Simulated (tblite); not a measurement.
## Run report: C₆H₆O₂S (charge +1), frequency calculation

System: C₆H₆O₂S, charge +1, multiplicity 2, SMILES [CH2+][C](C#CC(=O)O)SC.
Method: GFN2-xTB harmonic vibrations, gas phase (tblite 0.8.0).

It belongs to a series of runs on one base structure; here: electron removed.

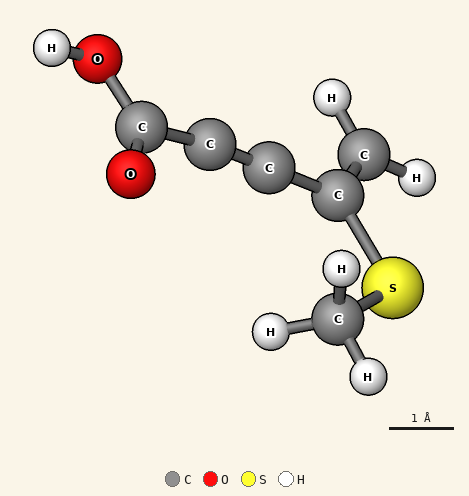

Fig. 1: The input geometry (ball-and-stick view, seen at a tilt). Bond lengths as drawn: C–C 1.21 to 1.46 Å, C–H 1.08 to 1.09 Å, C–O 1.20 to 1.31 Å, C–S 1.76 to 1.79 Å and H–O 0.97 Å.

## The input
```
{"job": {"kind": "ir", "xc": "GFN2-xTB", "basis": "xTB"}, "charge": 1, "multiplicity": 2}
C     -0.659992    -2.731696     0.135610
C     -0.629629    -1.406313     0.412327
C      0.161465    -0.487724    -0.294896
C      0.838859     0.311037    -0.897991
C      1.570230     1.422121    -1.491682
O      1.421317     2.534186    -1.061330
O      2.346608     1.050440    -2.481318
S     -1.630420    -0.799687     1.725603
C     -1.278425     0.953071     1.729856
H     -1.281291    -3.408456     0.699713
H     -0.059462    -3.146343    -0.658985
H      2.830726     1.798233    -2.872418
H     -0.217929     1.124632     1.911540
H     -1.545723     1.394064     0.770135
H     -1.870746     1.400425     2.524579
```

The first line tells a small driver script what to run in tblite; the rest is the geometry in Å.

Hardware: 1 CPU thread, shared host.

Launch command:
```bash
OMP_NUM_THREADS=1 python <driver script> task.json out
```

## What the program printed
```
mode    cm-1     km/mol
  1      -9.0      2.89
  2      49.2      0.95
  3      66.2      2.33
  4     109.9      2.33
  5     123.2      4.17
  6     133.9      3.86
  7     220.6      3.59
  8     250.6      0.06
  9     285.6      7.48
 10     420.7      7.85
 11     475.3      1.83
 12     475.5      0.96
 13     547.8     18.80
 14     572.4      0.04
 15     622.6     48.43
 16     630.7     92.29
 17     705.3    155.05
 18     748.7      3.45
 19     752.1     49.45
 20     878.5      1.13
 21     901.9     37.35
 22     940.6      0.68
 23     973.6      0.20
 24    1129.7    460.62
 25    1147.5      1.42
 26    1268.7    340.79
 27    1308.2     14.79
 28    1345.1     37.64
 29    1375.2      7.91
 30    1378.0     24.53
 31    1510.1     33.26
 32    1727.0    586.83
 33    2293.4     12.20
 34    3006.9     10.99
 35    3011.7     18.53
 36    3052.7     19.77
 37    3090.9     62.42
 38    3131.0      4.01
 39    3405.6    265.97
```

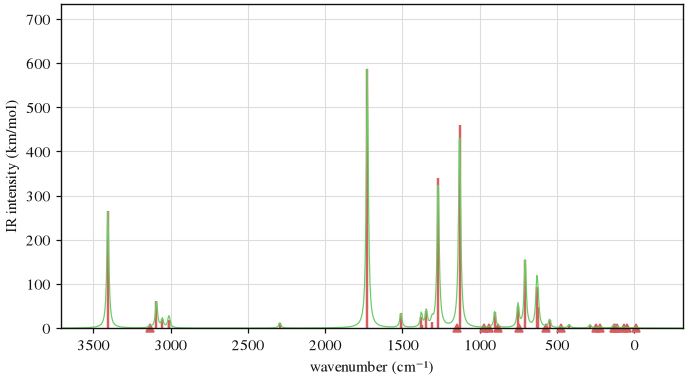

Fig. 2: Harmonic infrared spectrum, unscaled: sticks (degenerate modes added up, dark ones marked on the axis) with a Lorentzian envelope of 16 cm⁻¹ full width, scaled to the tallest stick; imaginary modes are drawn at negative wavenumbers. 39 modes from 9i to 3406 cm⁻¹, 1 imaginary beyond 8i (9i cm⁻¹): not a clean minimum; so soft a mode can be a shallow saddle, an incomplete relaxation or noise of the force constants. The strongest line is at 1727 cm⁻¹ (587 km/mol).

## Key numbers

```tsv
quantity	value
outcome	converged
total energy	−726.8965 eV
zero-point energy	62.9970 kcal/mol
wall time	0.6 s
peak memory	0.17 GiB
```

Hardware: one thread of Arm Neoverse V1. The machine was shared with other jobs.
